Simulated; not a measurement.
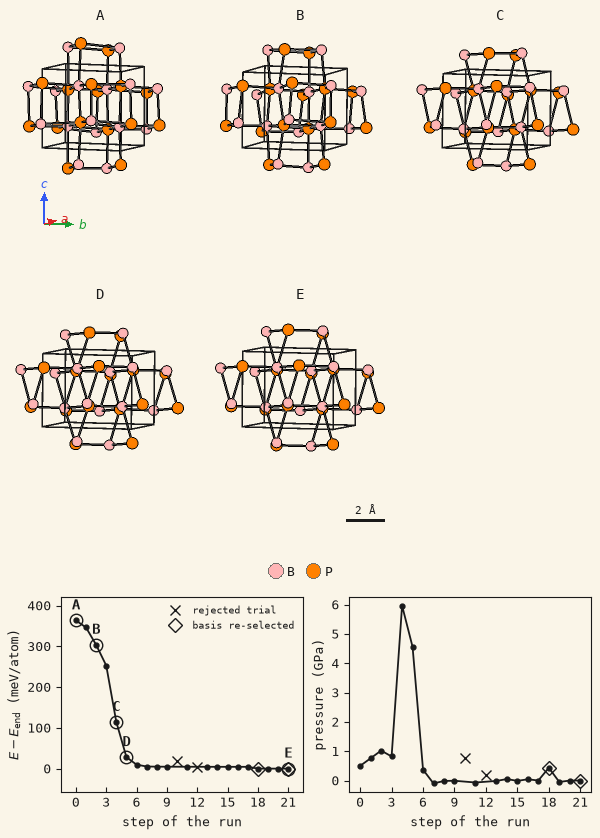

Frames of a relaxation of crystalline BP (built on the FeSi-198 type type), marked on the history of the run. Style: ball-and-stick. Shown: the cell of the calculation, from a free direction.

Case: shaken.

Computed with DFT, PBEsol, plane waves, PAW. Set-up: plane-wave cutoff 420 eV; k-point mesh 4 × 4 × 4; occupations fermi dirac; smearing width 0.05 eV; no spin polarisation; cell and atoms relaxed; force threshold 0.01 eV/Å; at most 120 steps.

What happens along the run?

Answer. Over 17 accepted moves (21 points after the start) the energy falls by 363 meV per atom. Largest force component: 0.72 eV/Å at the start, 0.0002 eV/Å at the end. Pressure: 0.50 GPa at the start and 0.00 GPa at the end. The line search rejected the trial steps at points 10, 12 of the run. The SCF was repeated twice at an unchanged geometry on a basis and grid sized afresh for the cell, which shifted the energy by 4.3 meV per atom at most. The largest move relative to the cell is that of a P atom, 0.36 Å along [−1 3 1]. Largest moves by element: P 0.36 Å, B 0.31 Å. The volume changes by +4.9 %, with a 4.271 → 4.054 Å (−5.1 %), b 4.413 → 5.095 Å (+15.5 %), c 4.236 → 4.054 Å (−4.3 %), α 90.9° → 90.0°, β 89.5° → 90.8°, γ 90.2° → 90.0°. Among the contacts that change: B–P 2.217 → 3.156 Å, B–P 2.237 → 3.156 Å, B–P 2.386 → 3.156 Å, P–P 2.852 → 3.255 Å. Bonds break, among them: B–P (2.22 → 3.16 Å), B–P (2.24 → 3.16 Å). Among the angles between lasting bonds that change: P–B–P 179.3° → 146.6°, B–P–B 179.3° → 146.6°, B–P–B 177.0° → 146.6°. Within 0.06 Å the space group is P1 at the start and I4mm at the end; at a tighter tolerance small leftover displacements or strains of the cell lower it. From step 0 to 2: a P atom moves most (0.22 Å), volume +0.8 %, energy −59.7 meV per atom. From step 2 to 4: a B atom moves most (0.26 Å), volume +1.4 %, energy −190 meV per atom. From step 4 to 5: a P atom moves most (0.11 Å), volume +0.8 %, energy −86.1 meV per atom. From step 5 to 21: a P atom moves most (0.08 Å), volume +1.9 %, energy −28.0 meV per atom.

Limits of the set-up: the k-point mesh is coarse for a cell with partly filled bands.

The PBEsol relaxation behind this (8 atoms in its input) took 32 s of wall time on 4 threads of Arm Neoverse V1, with a peak memory of 0.35 GiB. Command: `dft run input.yaml --threads 4 --pin off --max-ram 4608MiB --backend cpu --events-out ev --progress --plain --runs-dir out`. The host was shared with other jobs. The program was a development build.
